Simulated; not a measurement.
## Single-point calculation, with input and output: Cd10H30Te10 (charge −1)

- system: Cd10H30Te10 (Cd10Te10 zinc blende bond sphere), charge −1, multiplicity 2
- method: UKS wB97/def2-mTZVPP

The geometry comes from this level: PBE-D4/def2-SVP.

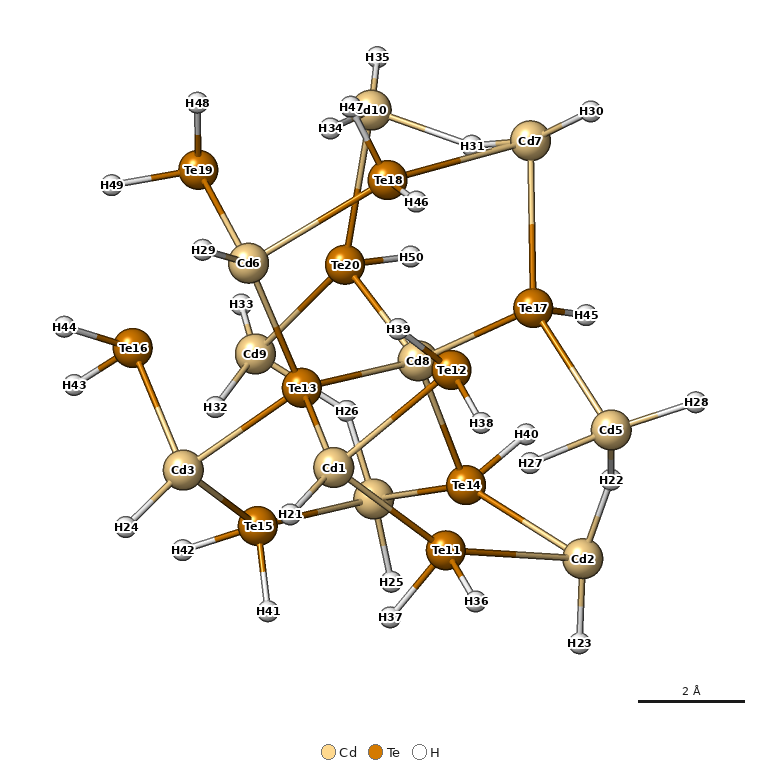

Fig. 1: The input geometry (ball-and-stick view, seen at a tilt; atoms are numbered from 1 in the order of the input). Sticks mark near contacts. Bond lengths as drawn: Cd–H 1.69 to 2.08 Å, Cd–Te 2.83 to 3.37 Å and H–Te 1.68 to 1.72 Å.

What the run reported

- outcome: refused by the program
- hardware: 11 CPU threads, shared host

The input was spoiled on purpose: periodic. The program refused the input: “YAML parse error: error: line 2 column 3: crystal: missing field `lattice` (a structure is typed as `lattice` and `atoms`, a molecule's as `atoms` in Å alone, or read from a run's directory, `checkpoint`) --> <input>:2:3 | 1 | crystal: 2 | periodic: [true, true, true] | ^ crystal: missing field `lattice` (a structure …”

Input
```yaml
crystal:
  periodic: [true, true, true]
  atoms:
    - {symbol: Cd, position_ang: [-2.766420, -2.875170, -0.173731]}
    - {symbol: Cd, position_ang: [-1.898346, 0.794252, -5.134370]}
    - {symbol: Cd, position_ang: [-3.130943, 0.413797, 2.527034]}
    - {symbol: Cd, position_ang: [-1.295702, 5.197892, -0.955709]}
    - {symbol: Cd, position_ang: [-0.035783, -2.253894, -4.815380]}
    - {symbol: Cd, position_ang: [0.432951, -2.495499, 2.730312]}
    - {symbol: Cd, position_ang: [4.844021, -1.359060, -1.403351]}
    - {symbol: Cd, position_ang: [0.534284, 0.715525, -0.876383]}
    - {symbol: Cd, position_ang: [0.352596, 4.447659, 2.111642]}
    - {symbol: Cd, position_ang: [4.698016, 0.453122, 1.653200]}
    - {symbol: Te, position_ang: [-3.112568, -1.129005, -2.688776]}
    - {symbol: Te, position_ang: [-0.494013, -4.281819, -1.616473]}
    - {symbol: Te, position_ang: [-1.103119, -0.869482, 0.969158]}
    - {symbol: Te, position_ang: [-1.008190, 2.448537, -2.541444]}
    - {symbol: Te, position_ang: [-3.067068, 2.992997, 0.873632]}
    - {symbol: Te, position_ang: [-0.997449, 1.645416, 4.273370]}
    - {symbol: Te, position_ang: [1.886223, -1.112123, -2.586692]}
    - {symbol: Te, position_ang: [2.825345, -2.833836, 0.831115]}
    - {symbol: Te, position_ang: [2.203766, -0.550722, 4.287490]}
    - {symbol: Te, position_ang: [2.065879, 2.061393, 1.092839]}
    - {symbol: H, position_ang: [-4.120235, -3.808893, 0.261076]}
    - {symbol: H, position_ang: [-0.500688, -0.247609, -5.114272]}
    - {symbol: H, position_ang: [-3.269306, 1.644691, -5.636649]}
    - {symbol: H, position_ang: [-4.654200, -0.018827, 3.149712]}
    - {symbol: H, position_ang: [-2.495091, 6.021265, -1.814222]}
    - {symbol: H, position_ang: [0.034262, 4.836288, 0.117778]}
    - {symbol: H, position_ang: [-1.289609, -2.680664, -3.613072]}
    - {symbol: H, position_ang: [0.954785, -2.686561, -6.128354]}
    - {symbol: H, position_ang: [0.049891, -3.910676, 3.608574]}
    - {symbol: H, position_ang: [5.515275, -2.626592, -2.292077]}
    - {symbol: H, position_ang: [4.655776, 0.038171, -0.372096]}
    - {symbol: H, position_ang: [-1.105498, 3.437360, 2.438527]}
    - {symbol: H, position_ang: [1.411052, 5.635437, 2.719463]}
    - {symbol: H, position_ang: [3.771455, -0.978850, 2.224441]}
    - {symbol: H, position_ang: [5.946704, 1.576989, 1.925478]}
    - {symbol: H, position_ang: [-4.064455, -2.188588, -3.582354]}
    - {symbol: H, position_ang: [-4.539236, -0.349186, -2.148650]}
    - {symbol: H, position_ang: [-1.471761, -5.305398, -2.518578]}
    - {symbol: H, position_ang: [-0.381602, -5.487321, -0.413797]}
    - {symbol: H, position_ang: [0.434871, 2.942144, -3.249547]}
    - {symbol: H, position_ang: [-4.588312, 2.785982, 0.110926]}
    - {symbol: H, position_ang: [-3.820411, 3.922872, 2.054196]}
    - {symbol: H, position_ang: [-1.801939, 2.882777, 5.079244]}
    - {symbol: H, position_ang: [-1.309310, 0.617263, 5.610684]}
    - {symbol: H, position_ang: [2.401453, 0.167976, -3.548038]}
    - {symbol: H, position_ang: [2.306555, -4.324218, 0.150123]}
    - {symbol: H, position_ang: [3.710331, -3.703611, 1.968356]}
    - {symbol: H, position_ang: [3.121588, -1.887111, 4.738286]}
    - {symbol: H, position_ang: [1.281556, -0.760883, 5.712979]}
    - {symbol: H, position_ang: [2.882632, 3.045772, 0.004381]}
basis:
  gaussian: {orbitals: def2-mTZVPP, fitting: {mean_field: def2-universal-jkfit}}
total_charge: -1
magnetization: {spin_polarized: true, initial_magnetization: 1}
hamiltonian: {xc: {name: wB97}}
scf: {omitted_lower_state_checks: [starts]}
output: {forces: true}
```

Command:
```bash
dft run in.yaml --threads 11 --pin off --events-out ev --progress --plain --max-ram 174080MiB --backend cuda --devices 0, --max-vram 75GiB
```

Log
```
Error: YAML parse error: error: line 2 column 3: crystal: missing field `lattice` (a structure is typed as `lattice` and `atoms`, a molecule's as `atoms` in Å alone, or read from a run's directory, `checkpoint`)
 --> <input>:2:3
  |
1 | crystal:
2 |   periodic: [true, true, true]
  |   ^ crystal: missing field `lattice` (a structure is typed as `lattice` and `atoms`, a molecule's as `atoms` in Å alone, or read from a run's directory, `checkpoint`)
3 |   atoms:
4 |     - {symbol: Cd, position_ang: [-2.766420, -2.875170, -0.173731]}
  |
```

Run time: the run behind this (50 atoms in its input) lasted 0.05 s of wall time on one NVIDIA H100 GPU, with 11 threads of AMD EPYC 7R13. The machine was shared with other jobs. The program was a development build.
